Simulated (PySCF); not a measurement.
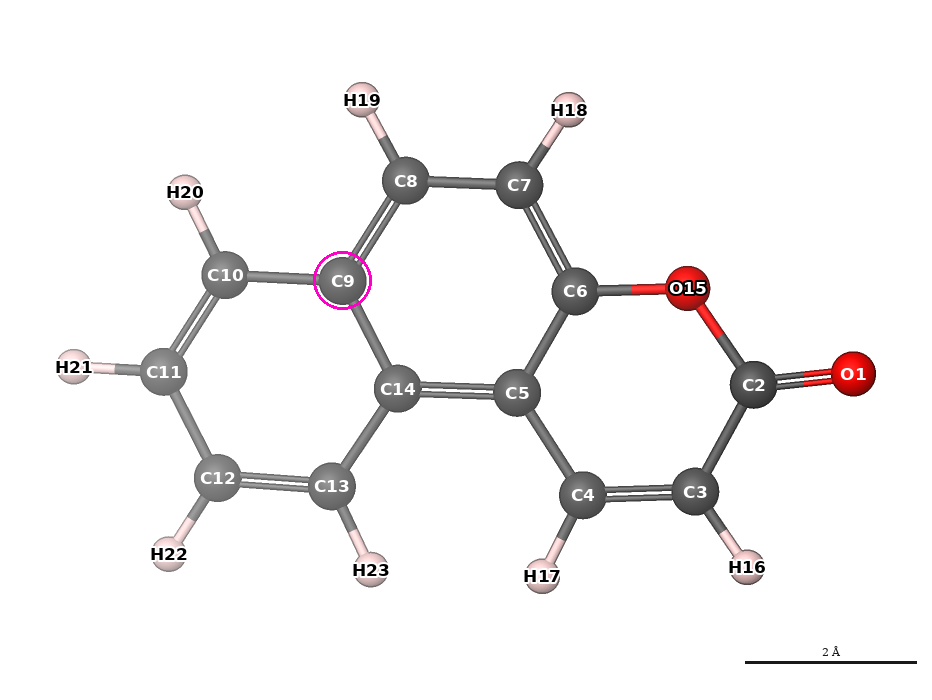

Orthographic view. Distant atoms are faded towards the background colour. Computed geometry: GFN2-xTB optimisation. No frequency run is at hand to confirm it as a minimum.

**Which atoms are bonded to the circled atom?**

The circled atom is C9; it is bonded to C8, C10, C14.

**What is the shortest path along bonds from the circled atom to H23?**

C9–C14–C13–H23, 3 bonds; through space the two are 3.41 Å apart.

**Which two atoms are farthest apart in space?**

O1 and H21, 9.35 Å.

The TDDFT B3LYP/6-31G* run behind this (23 atoms in its input) took 41 s of wall time on one thread of Arm Neoverse V1, with a peak memory of 0.53 GiB. The host was shared with other jobs, which can slow a run.
